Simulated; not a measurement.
Run report: SrBr$_{3}$, single-point calculation

System: SrBr$_{3}$ (P4/mmm, 4 atoms in the cell).
Method: DFT, PBE, dispersion d4, plane waves, PAW, no spin polarisation.

The structure was made by swapping elements on the sites of another compound; it need not be a known phase. Figures and captions count atoms from 1; the log counts them from 0 in places.

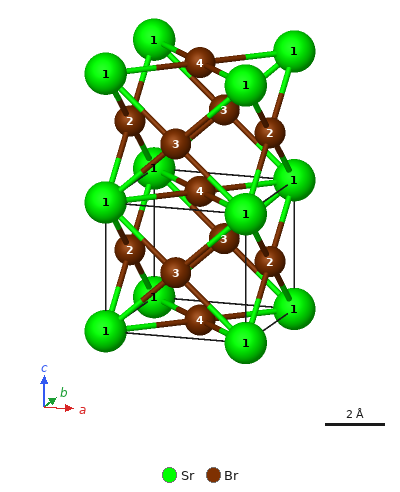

Figure 1. The input geometry (ball-and-stick view of the cell of the calculation, repeated 1 × 1 × 2, seen slightly off an axis; atoms are numbered from 1 in the order of the input).

### Input file
```yaml
crystal:
  lattice:
    - [5.0920828011, 0.0, 0.0]
    - [0.0, 5.0920828011, 0.0]
    - [0.0, 0.0, 4.5580761722]
  atoms:
    - { symbol: Sr, position: [0.0, 0.0, 0.0] }
    - { symbol: Br, position: [0.0, 0.5, 0.5] }
    - { symbol: Br, position: [0.5, 0.0, 0.5] }
    - { symbol: Br, position: [0.5, 0.5, 0.0] }
basis:
  ecutwfc: 420
  ecutrho_ratio: 12
kpoints:
  mp_grid: { grid: [10, 10, 10] }
hamiltonian:
  xc: pbe
  dispersion: d4
scf:
  occupations: { method: gaussian, width: 0.1 }
output:
  forces: true
  eigenvalues: true
  stress: true
```

Hardware: 1 thread of Arm Neoverse V2, 112 GiB of memory available, shared host.

Launched with:
```bash
dft run input.yaml --threads 1 --pin off --max-ram 2560MiB --backend cpu --events-out ev --progress --plain --runs-dir out
```

### Log
```
Engine: dft, aarch64-unknown-linux-gnu
Pseudopotentials: kind: paw
Pseudopotential: Sr, paw, valence charge 10, recommended cutoff 420 eV (normal), Sr.paw
Pseudopotential: Br, paw, valence charge 7, recommended cutoff 420 eV (normal), Br.paw
Functional definition: PBE
  parameter kappa = 0.804
  parameter beta = 0.06672455060314922
  exchange = pbe_x(kappa = kappa, mu = beta*pi^2/3)
  correlation = pbe_c(beta = beta)
Crystal: 4 atoms, lattice volume = 118.188 Å³
Basis set: ecut = 420 eV, 2343 PW (Γ), exchange–correlation on 120×120×108 points (8 copies of the dense FFT grid, shifted against one another)
Bands: 20, of which v1, the nominal top of the filled ones, is band 16 counted from 1 (15 counted from 0)
Symmetry: 16 space group operations
Space group: P4/mmm (ITA 123), of the structure as read, at distance tolerance 4.9e-5 Å
k-points: 126 of 1000
Non-local potential: Sr, projectors of the file, l = 0: 3, l = 1: 2, l = 2: 2
Non-local potential: Br, projectors of the file, l = 0: 2, l = 1: 2, l = 2: 2
PAW form: soft (Blöchl's): semilocal exchange-correlation on the pseudo side does not see the compensation charge
PAW one-centre angular grid: Sr, 110 points (default); XC on 64 Gauss nodes
PAW one-centre angular grid: Br, 110 points (default); XC on 64 Gauss nodes
Initial density: superposition of atomic densities (neutral atoms: chi_scale 0, normalization atom), corrected by the library's trained network
Initial wavefunctions: pseudopotential atomic-orbital guess
Functional: x = pbe(κ = 0.804, μ = 0.2195149727645171), c = pbe(β = 0.06672455060314922)
SCF iter   1: F=—  HF=-11899.789275 eV  |F-HF|=—  |Δ(HF+E_count)|=         —  Δρ=4.27e-3  dr2=3.34e-2  ethr=1.77e-3  ⟨swp⟩=10.0  Hψ=16525  notcnv=0
preconditioner: auto → Kerker (q_TF=auto, 2.183 Å⁻¹)  [metal: Δε(μ)=0.002 eV  Ē_g=11.845 eV  σ=0.100 eV  W_gap=0.01  n_scr=18 (ndim 8)  ℏωp=18.4 eV  f_vac=0.000  D(μ)=5.30/eV (n_scr^D=48)]
SCF iter   2: F=—  HF=-11899.785658 eV  |F-HF|=—  |Δ(HF+E_count)|=   3.62e-3  Δρ=1.70e-3  dr2=7.79e-3  ethr=1.08e-4  ⟨swp⟩=1.7  Hψ=3925  notcnv=0
SCF iter   3: F=—  HF=-11899.784388 eV  |F-HF|=—  |Δ(HF+E_count)|=   1.27e-3  Δρ=4.25e-4  dr2=4.81e-4  ethr=2.51e-5  ⟨swp⟩=2.3  Hψ=3384  notcnv=0
SCF iter   4: F=—  HF=-11899.784267 eV  |F-HF|=—  |Δ(HF+E_count)|=   1.21e-4  Δρ=1.35e-4  dr2=5.93e-5  ethr=1.55e-6  ⟨swp⟩=2.4  Hψ=3990  notcnv=0
SCF iter   5: F=—  HF=-11899.784261 eV  |F-HF|=—  |Δ(HF+E_count)|=   6.11e-6  Δρ=5.22e-5  dr2=7.91e-6  ethr=1.91e-7  ⟨swp⟩=2.7  Hψ=3900  notcnv=0
SCF iter   6: F=—  HF=-11899.784260 eV  |F-HF|=—  |Δ(HF+E_count)|=   2.68e-7  Δρ=1.56e-5  dr2=5.25e-7  ethr=2.55e-8  ⟨swp⟩=2.7  Hψ=4425  notcnv=0
SCF iter   7: F=-11899.784260 eV  HF=-11899.784260 eV  |F-HF|=1.45e-8  |Δ(HF+E_count)|=   1.01e-7  Δρ=3.71e-6  dr2=2.75e-8  ethr=3.23e-10  ⟨swp⟩=7.5  Hψ=13682  notcnv=0
SCF 1 converged in 7 iterations: F = -11899.784260 eV  dr2 = 2.75e-8
  greatest PAW one-centre occupation: 0.986 electrons in one spin orbital (limit 2), on the Sr atom at site 0 (counted from 0), in its partial waves of l = 0
```

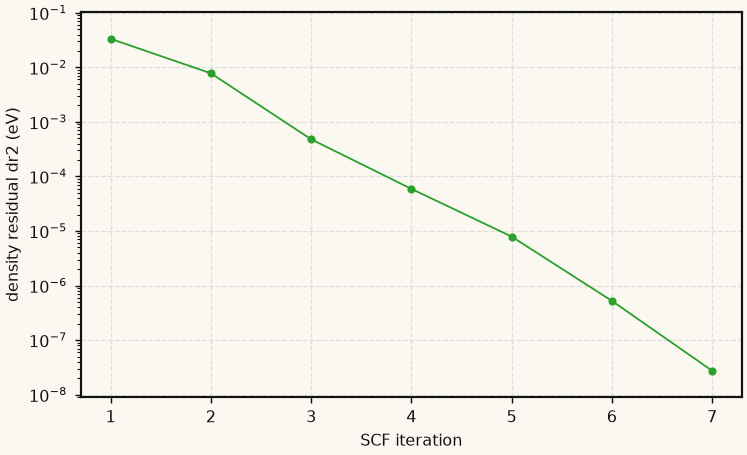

Figure 2. Convergence of the self-consistent field: density residual dr2 against the SCF iteration. The residual falls at every step.

```
SCF converged after 7 iterations
Free energy (F): -11899.784260 eV
Harris-Foulkes:  -11899.784260 eV  (|F-HF|=1.45e-8)
Internal energy: -11899.753800 eV  (E = F + TS)
E sigma→0 (E₀):  -11899.769030 eV
Entropy (-TS):   -0.030461 eV (-7.615 meV/atom)
Fermi energy:    4.794277 eV
--- Per-component energies (eV) ---
  E_band       = -137.568052
  E_kinetic    = 642.041692
  E_local      = -1184.580796  (includes V_loc(G=0)·N_el)
  E_nonlocal   = 412.283332
  E_hartree    = 269.511272
  E_xc         = -965.055817
  E_vxc        = -470.543728  (∫ρ·V_xc dr)
  E_paw        = -9434.823131  (= ΣΔE_a)
  E_vpaw       = -75.791192  (= ΣTr[D̂ρ^β])
  E_aug_tail   = -0.000000  (compensation charges beyond the density's cutoff)
  E_ewald      = -1638.090174
  E_disp       = -1.040178  (pairwise vdW)
  E_smearing   = -0.030461  (= −TS)
  E_closure    = 0.000000  (closes the sum)
  Σ components = -11899.784260   (vs F -11899.784260, Δ=0.00e0)
--- Forces (eV/Å), atoms counted from 1 ---
  atom   1  Sr    -0.00000000     0.00000000     0.00000000
  atom   2  Br     0.00000000    -0.00000000     0.00000000
  atom   3  Br    -0.00000000     0.00000000     0.00000000
  atom   4  Br     0.00000000     0.00000000     0.00000000
  max |Σ_I F_I| component: 3.55e-30 eV/Å
--- Stress (GPa, compression-positive) ---
       -1.309298       0.000000       0.000000
        0.000000      -1.309298       0.000000
        0.000000       0.000000      -1.352906
  P = ⅓ Tr σ = -1.3238 GPa (-13.238 kbar)
--- Band table (eV; the first three rows and the last of 126) ---
  k-point 0: bands = ["-30.2915", "-12.2230", "-12.2184", "-12.2184", "-9.6577", "-8.5841", "-8.3894", "1.4884", "1.4884", "1.8771", "3.4040", "3.4040", "3.4881", "4.7825", "4.9133", "4.9133", "7.5540", "8.0972", "8.5692", "9.0878"]
  k-point 1: bands = ["-30.2913", "-12.2335", "-12.2176", "-12.2176", "-9.6235", "-8.5798", "-8.4166", "1.5214", "1.5214", "1.8738", "3.3661", "3.3661", "3.3781", "4.5958", "4.8312", "4.8312", "7.7119", "8.3019", "8.7857", "9.1247"]
  k-point 2: bands = ["-30.2908", "-12.2604", "-12.2154", "-12.2154", "-9.5261", "-8.5685", "-8.4966", "1.6152", "1.6152", "1.8794", "3.1190", "3.2642", "3.2642", "4.1632", "4.6249", "4.6249", "8.1244", "8.8432", "9.2276", "9.3408"]
  k-point 125: bands = ["-30.2887", "-12.2776", "-12.2284", "-12.2284", "-8.8711", "-8.8497", "-8.8497", "0.8483", "1.3375", "1.3375", "1.5572", "4.2392", "4.6932", "4.7995", "4.7995", "5.1998", "8.4101", "9.3704", "9.4516", "9.4516"]
```

### Results in brief

| quantity | value |
| --- | --- |
| outcome | converged |
| space group (tolerance 0.01 Å) | P4/mmm (123) |
| electrons treated | 31 |
| free energy | −11899.7843 eV |
| Fermi energy | 4.794 eV |
| gap on the k-point mesh | none (metallic) |
| pressure | −1.32 GPa |
| largest force (length of the vector) | under 0.001 eV/Å |
| wall time | 14 s |
| peak memory | 0.64 GiB |

### Notes

Settings chosen away from the usual ones: basis.ecutrho_ratio set to 12; hamiltonian.dispersion set to d4. The cell holds an odd number of electrons but the run has no spin polarisation, so it comes out as a metal.
